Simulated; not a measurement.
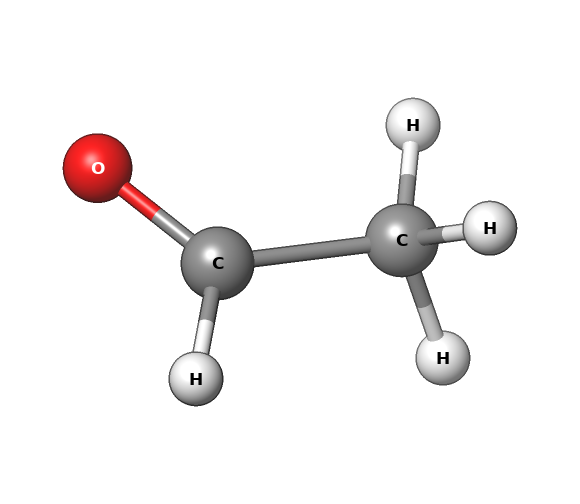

The picture shows a molecular structure as a ball-and-stick model. Every bond is drawn as one stick, whatever its order.

The geometry was computed by an optimisation with PBE0-D4/def2-TZVP. No frequency run is at hand to confirm it as a minimum.

Identify the structure.

Formula C2H4O. The point group is Cs. Coordination: 1 C tetrahedral; 1 C trigonal planar.

The PBE0-D4/def2-TZVP relaxation behind this (7 atoms in its input) needed 9.5 s (wall time) on 2 threads (processor not recorded). The program was a development build.
